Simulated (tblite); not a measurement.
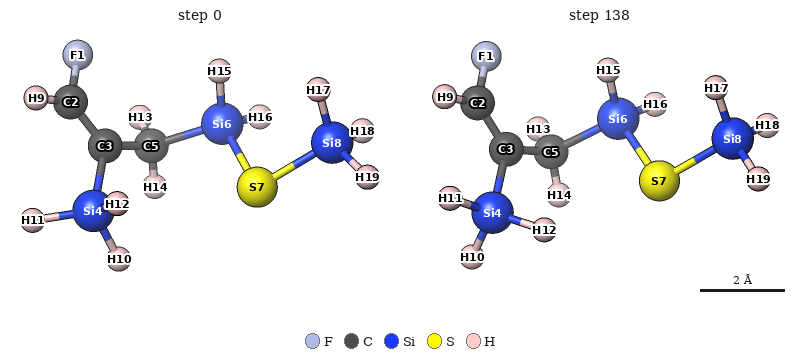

The structure of C₃H₁₁FSSi₃ before (left) and after (right) a relaxation, at one scale.

Style: ball-and-stick. Shown from a free direction.

Method: tblite 0.8.0, GFN2-xTB geometry optimisation, gas phase. 

> Describe what moved and what it gained.

The energy falls by 18.5 kJ/mol in 138 geometry steps. H12 moves most after the best rigid fit: 1.15 Å. Largest moves by element: H 1.15 Å, F 0.22 Å, S 0.21 Å, C 0.18 Å, Si 0.17 Å. Among the contacts that change: C2–C3 1.351 → 1.323 Å, Si8–H19 1.477 → 1.451 Å, Si4–H10 1.488 → 1.466 Å, Si4–H11 1.485 → 1.464 Å. Among the angles between lasting bonds that change: Si6–S7–Si8 95.0° → 103.1°, S7–Si8–H19 108.5° → 103.1°, C3–C5–Si6 116.5° → 111.2°. Among other motions, groups turn about C3–Si4 by about 45°. Cost: 1.9 s on 1 thread of Intel(R) Xeon(R) CPU @ 2.60GHz, on a shared host.
